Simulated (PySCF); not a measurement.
**C6H10FN: NMR shielding calculation**

System: C6H10FN.
Method: GIAO KT3/pcSseg-1 NMR shielding, non-relativistic, IEF-PCM acetonitrile (PySCF 2.14.0).

The geometry comes from this level: GFN2-xTB. Figures and captions count atoms from 1; the log counts them from 0 in places.

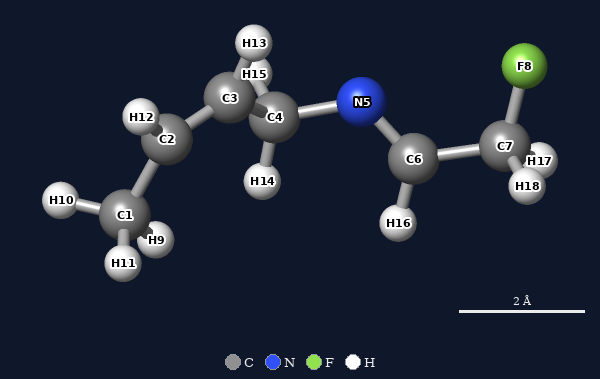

Fig. 1: The input geometry (ball-and-stick view, seen at a tilt; atoms are numbered from 1 in the order of the input). Bond lengths as drawn: C–C 1.32 to 1.50 Å, C–F 1.36 Å, C–H 1.08 to 1.10 Å and C–N 1.25 to 1.43 Å.

Input file:
```
{"job": {"xc": "KT3", "basis": "pcSseg-1", "solvent": "acetonitrile", "kind": "nmr", "pop": false}, "charge": 0, "multiplicity": 1}
C     -2.330913    -0.437947     1.806761
C     -2.283732     0.287742     0.502015
C     -1.402241     0.144036    -0.474350
C     -0.215396    -0.776095    -0.498411
N      0.880553    -0.089771    -1.112978
C      1.949367     0.095410    -0.493910
C      3.112252     0.822203    -1.088239
F      2.889030     1.230303    -2.370785
H     -1.462417    -1.071149     1.960373
H     -3.222768    -1.063455     1.847807
H     -2.394458     0.277849     2.625957
H     -3.089823     0.997432     0.362835
H     -1.494084     0.735435    -1.374169
H      0.036788    -1.152503     0.505112
H     -0.451892    -1.628600    -1.147296
H      2.138627    -0.255479     0.535944
H      3.996853     0.171536    -1.103158
H      3.335495     1.719371    -0.495165
```

The first line tells a small driver script what to run in PySCF; the rest is the geometry in Å.

Hardware: 1 CPU thread, shared host.

Launch command:
```bash
OMP_NUM_THREADS=1 python <driver script> task.json out
```

The program's output:
```
coarse grid: 14864 points
cycle   1  E = -394.8310927247  dE =  7.865e-01  |g| = 7.504e-01  |ddm| = 3.753e+00
cycle   2  E = -394.6289585968  dE =  2.021e-01  |g| = 1.266e+00  |ddm| = 1.768e+00
cycle   3  E = -394.9339211877  dE = -3.050e-01  |g| = 2.435e-01  |ddm| = 1.212e+00
cycle   4  E = -394.9470799802  dE = -1.316e-02  |g| = 7.111e-02  |ddm| = 2.095e-01
cycle   5  E = -394.9480342320  dE = -9.543e-04  |g| = 2.843e-02  |ddm| = 7.289e-02
cycle   6  E = -394.9482080212  dE = -1.738e-04  |g| = 6.964e-03  |ddm| = 2.741e-02
cycle   7  E = -394.9482169033  dE = -8.882e-06  |g| = 3.768e-03  |ddm| = 7.778e-03
cycle   8  E = -394.9482205132  dE = -3.610e-06  |g| = 4.544e-04  |ddm| = 3.105e-03
final grid: 143568 points
cycle   9  E = -394.9755502225  dE = -2.498e-04  |g| = 2.180e-02  |ddm| = 5.892e-02
cycle  10  E = -394.9754208749  dE =  1.293e-04  |g| = 3.634e-02  |ddm| = 3.691e-02
cycle  11  E = -394.9756171416  dE = -1.963e-04  |g| = 1.274e-03  |ddm| = 2.445e-02
cycle  12  E = -394.9756174095  dE = -2.679e-07  |g| = 6.439e-04  |ddm| = 1.358e-03
cycle  13  E = -394.9756175029  dE = -9.336e-08  |g| = 2.330e-04  |ddm| = 6.309e-04
cycle  14  E = -394.9756175169  dE = -1.398e-08  |g| = 5.152e-05  |ddm| = 2.247e-04
cycle  15  E = -394.9756175174  dE = -5.281e-10  |g| = 2.503e-05  |ddm| = 5.381e-05
```

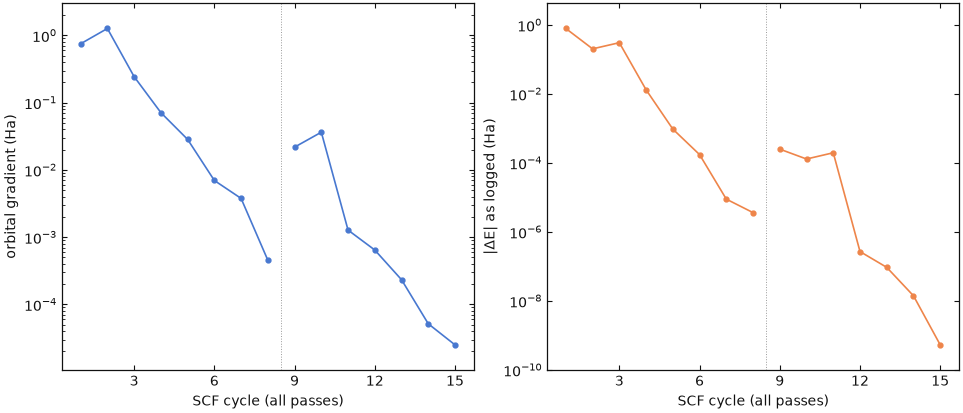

Fig. 2: Convergence of the self-consistent field: orbital gradient and size of the energy change against the SCF cycle. The dotted line marks the change from a coarse to the final integration grid. The first 8 cycles use a coarse grid, the final grid takes over at cycle 9, and the field converges after 15 cycles in all.

```
converged SCF energy = -394.9756175174

GIAO shielding tensors (ppm)
atom      isotropic    diamagn.    paramagn.     s11        s22        s33       span
  0 C      167.620     249.527     -81.906    150.842    169.427    182.592     31.750
  1 C       62.705     254.716    -192.011    -33.854     65.551    156.417    190.271
  2 C       59.741     257.499    -197.758    -35.244     73.509    140.957    176.200
  3 C      122.976     250.901    -127.925    106.365    109.243    153.322     46.957
  4 N      -65.085     332.033    -397.119   -348.363   -100.005    253.113    601.476
  5 C       32.161     258.377    -226.215    -52.696     51.226     97.954    150.650
  6 C       98.199     241.933    -143.734     73.201     73.775    147.619     74.419
  7 F      421.951     471.837     -49.887    392.563    434.083    439.206     46.644
  8 H       29.572      32.893      -3.320     25.118     30.464     33.135      8.018
  9 H       29.917      26.875       3.042     26.180     27.544     36.028      9.848
 10 H       29.976      28.976       1.000     26.377     27.598     35.952      9.575
 11 H       26.040      31.167      -5.127     23.522     26.190     28.407      4.885
 12 H       25.883      33.503      -7.620     24.042     25.209     28.399      4.357
 13 H       27.216      34.503      -7.288     23.707     27.727     30.213      6.506
 14 H       27.015      30.400      -3.385     23.591     26.475     30.977      7.386
 15 H       23.993      33.845      -9.852     23.063     23.760     25.154      2.091
 16 H       26.159      25.259       0.901     22.699     25.526     30.252      7.552
 17 H       26.192      27.180      -0.988     22.982     25.476     30.117      7.135
```

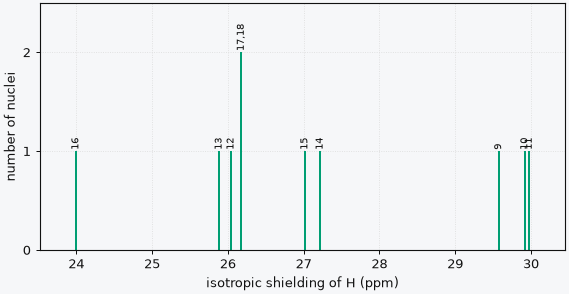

Fig. 3: Isotropic shieldings of the hydrogen nuclei in this fixed geometry, labelled by atom number; shielding grows to the right, so chemical shift grows to the left. The least shielded is H16 (24.0 ppm), the most shielded H11 (30.0 ppm).

Summary:

```csv
quantity,value
outcome,converged
total energy,−394.975618 hartree
HOMO,−6.02 eV
LUMO,−1.09 eV
dipole moment,3.99 D
"isotropic shielding, C",32.2 to 167.6 ppm
"isotropic shielding, N",−65.1 ppm
"isotropic shielding, F",422.0 ppm
"isotropic shielding, H",24.0 to 30.0 ppm
wall time,10 s
peak memory,0.88 GiB
```

Hardware: one thread of AMD EPYC 9R45. The machine was shared with other jobs.
